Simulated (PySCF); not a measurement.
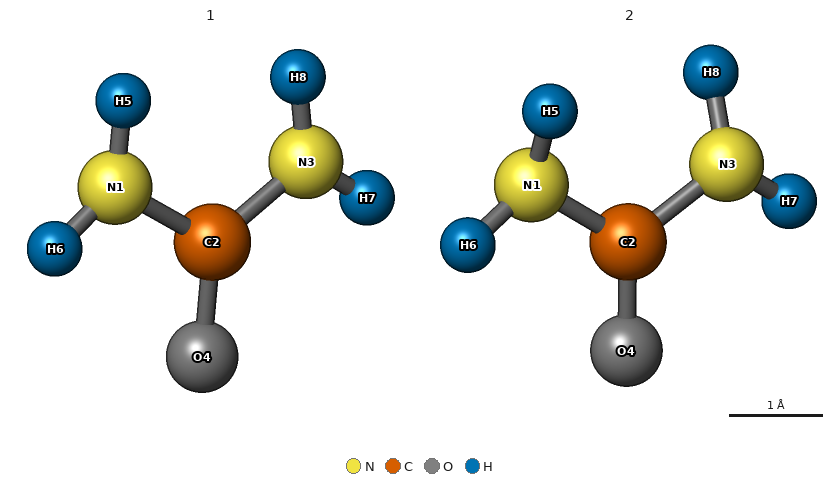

Two geometries of CH$_{4}$N$_{2}$O, drawn at one scale. One is the start of a relaxation, the other its converged end. The picture is a ball-and-stick view, seen from a free direction.

Theory: PySCF 2.14.0, density-fitted response routines, PBE0-D3(BJ)/def2-SVP geometry optimisation, gas phase. 

Which of the two is the end point?

Answer. Structure 2 is the relaxed one. The start comes from MMFF94s. Its atoms were then displaced at random by about 0.03 Å. The largest move after the best rigid fit is that of H5, 0.29 Å. Largest moves by element: H 0.29 Å, N 0.14 Å, O 0.09 Å, C 0.04 Å. Near-neighbour distances that change, for instance: C2–O4 1.281 → 1.212 Å, N3–H7 0.944 → 1.012 Å, N1–C2 1.436 → 1.379 Å, N3–H8 0.960 → 1.012 Å. Among the angles between lasting bonds that change: H5–N1–H6 129.9° → 115.0°, H7–N3–H8 128.7° → 115.3°, N1–C2–O4 118.1° → 123.0°. Over 18 geometry steps the energy falls by 0.711 eV. The run took 27 s on 1 thread of Arm Neoverse V1 (shared host).
